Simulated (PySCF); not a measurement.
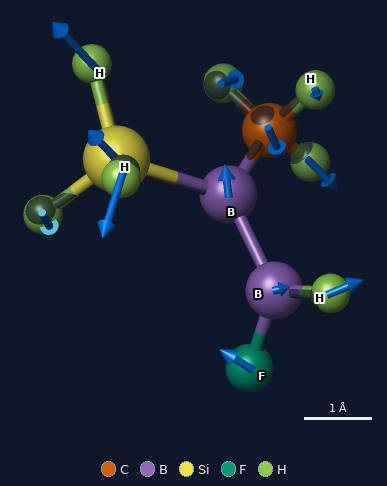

A relaxation of CH₇B₂FSi. The starting structure is drawn faded, the final one solid; blue arrows show the displacements, 10 times their true length. The two geometries are superimposed by the best rigid fit.

The picture is a ball-and-stick view, seen at a tilt.

The start comes from GFN2-xTB. Its atoms were then displaced at random by about 0.01 Å.

Method: PySCF 2.14.0, density-fitted response routines, PBE0-D3(BJ)/def2-SVP geometry optimisation, gas phase. 

Q: Atoms of which element are displaced furthest, and by how much?

A: Hydrogen: up to 0.13 Å, against 0.10 Å for silicon.

Q: Describe the change and its energy.

A: After 5 geometry steps the energy has fallen by 4.29 kcal/mol. An H atom moves most after the best rigid fit: 0.13 Å. By element the largest moves are H 0.13 Å, Si 0.10 Å, C 0.07 Å, F 0.06 Å, B 0.05 Å. Near-neighbour distances that change, for instance: B–Si 1.964 → 2.033 Å, B–B 1.631 → 1.684 Å, H–Si 1.460 → 1.502 Å, C–H 1.067 → 1.100 Å. Among the angles between lasting bonds that change: B–Si–H 113.6° → 106.7°, H–Si–H 103.4° → 108.3°, C–B–Si 115.7° → 120.0°. Cost: 25 s on 1 thread of Arm Neoverse V1, with other jobs on the host.
